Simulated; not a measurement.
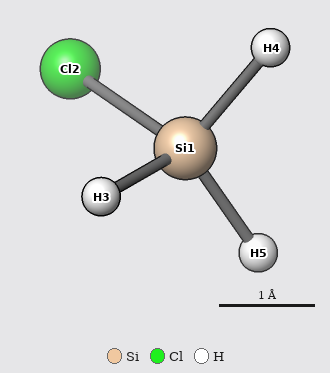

Figure 1. The structure as given in the input (ball-and-stick view, seen at a tilt; atoms are numbered from 1 in the order of the input). Bond lengths as drawn: Cl–Si 2.07 Å and H–Si 1.48 Å.

# What a change does: single-point calculation on SiH$_{3}$Cl

System: SiH$_{3}$Cl.
Method of run A: RKS r2SCAN-D4/def2-TZVPPD.

The geometry comes from this level: PBE0-D4/def2-TZVP. Text and figures count atoms from 1; the logs count them from 0 in places.

### The input, run A
```yaml
crystal:
  periodic: [false, false, false]
  atoms:
    - {symbol: Si, position_ang: [-0.039332, 0.250017, 1.033995]}
    - {symbol: Cl, position_ang: [-0.905332, -1.423645, 0.179479]}
    - {symbol: H, position_ang: [-0.357316, 0.219832, 2.478679]}
    - {symbol: H, position_ang: [-0.620630, 1.444982, 0.385784]}
    - {symbol: H, position_ang: [1.419945, 0.173067, 0.808722]}
basis:
  gaussian: {orbitals: "def2-TZVPPD.json"}
hamiltonian: {xc: r2scan, dispersion: d4}
```

Command:
```bash
dft run in.yaml --threads 4 --pin off --events-out ev --progress --plain --max-ram 9574MiB
```

Hardware: 4 threads of Intel Xeon @ 2.50GHz, 31 GiB of memory available, shared host.

### Output (run A)
```
Functional definition: r2SCAN
  parameter k0 = 0.174
  parameter k1 = 0.065
  parameter a1 = 4.9479
  exchange = r2scan_x(k0 = k0, k1 = k1, a1 = a1)
  correlation = r2scan_c
806 factors; their error is unknown
mean field evaluation 1: about -20448.7674 eV, gradient 1.4e1 eV
mean field evaluation 2: about -20449.0643 eV, gradient 1.1e1 eV
mean field evaluation 4: about -20449.3138 eV, gradient 8.3e-1 eV
mean field evaluation 8: about -20449.2941 eV, gradient 2.6e-1 eV
mean field evaluation 16: about -20449.2941 eV, gradient 2.4e-5 eV
mean field -20449.29412842 eV, -751.4976981901 hartree, gradient 2.4e-5 eV, S^2 0.000000; 0 other end points of the search recorded, 0 dependent functions left out
reference -20449.29414588 eV, -751.4976988318 hartree; 17, 17 occupied and 133, 133 virtual orbitals, 806 factors
Total energy: -20449.31041995 eV, -751.4982968927 hartree
```

The input of run B differs as follows (lines with − go, lines with + come):
```diff
-    - {symbol: Si, position_ang: [-0.039332, 0.250017, 1.033995]}
-    - {symbol: Cl, position_ang: [-0.905332, -1.423645, 0.179479]}
-    - {symbol: H, position_ang: [-0.357316, 0.219832, 2.478679]}
-    - {symbol: H, position_ang: [-0.620630, 1.444982, 0.385784]}
-    - {symbol: H, position_ang: [1.419945, 0.173067, 0.808722]}
+    - {symbol: Si, position_ang: [-0.046945, 0.236622, 1.030860]}
+    - {symbol: Cl, position_ang: [-0.903470, -1.422049, 0.175221]}
+    - {symbol: H, position_ang: [-0.351947, 0.229004, 2.479873]}
+    - {symbol: H, position_ang: [-0.616491, 1.443807, 0.389755]}
+    - {symbol: H, position_ang: [1.416189, 0.176868, 0.810949]}
```

Predict how the results change.

With the same method and basis, run B lies 0.07 kcal/mol lower.

### Output (run B)
```
Functional definition: r2SCAN
  parameter k0 = 0.174
  parameter k1 = 0.065
  parameter a1 = 4.9479
  exchange = r2scan_x(k0 = k0, k1 = k1, a1 = a1)
  correlation = r2scan_c
806 factors; their error is unknown
mean field evaluation 1: about -20448.7557 eV, gradient 1.4e1 eV
mean field evaluation 2: about -20449.0494 eV, gradient 1.1e1 eV
mean field evaluation 4: about -20449.3169 eV, gradient 8.4e-1 eV
mean field evaluation 8: about -20449.2971 eV, gradient 2.6e-1 eV
mean field evaluation 16: about -20449.2971 eV, gradient 7.8e-5 eV
mean field -20449.29713481 eV, -751.4978086728 hartree, gradient 7.8e-5 eV, S^2 0.000000; 0 other end points of the search recorded, 0 dependent functions left out
reference -20449.29715217 eV, -751.4978093107 hartree; 17, 17 occupied and 133, 133 virtual orbitals, 806 factors
Total energy: -20449.31343726 eV, -751.4984077769 hartree
```

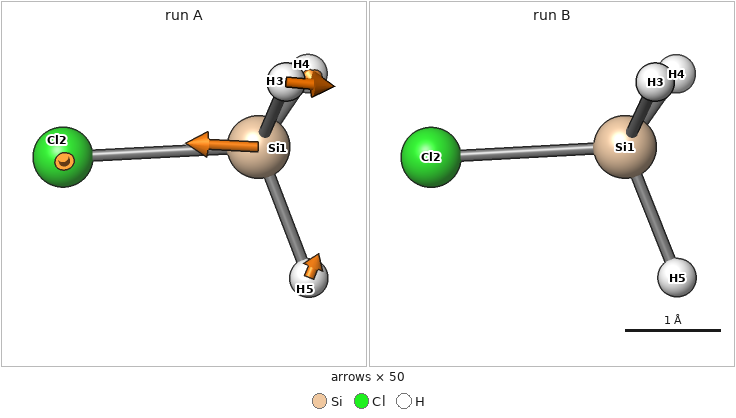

Figure 2. The two input geometries at one scale (ball-and-stick view, seen at an oblique angle). The orange arrows on the first give the shifts of the atoms after the best rigid fit, magnified 50 times. The largest move after the best rigid fit is that of Si1, 0.016 Å. By element the largest moves are Si 0.016 Å, H 0.011 Å, Cl 0.005 Å. Among the contacts that change: Si1–Cl2 2.069 → 2.054 Å.

### The two runs side by side

| quantity | run A | run B |
| --- | --- | --- |
| outcome | converged | converged |
| total energy (hartree) | −751.498297 | −751.498408 |
| basis functions | 150 | 150 |
| wall time (shared host) | 1.4 s | 1.6 s |
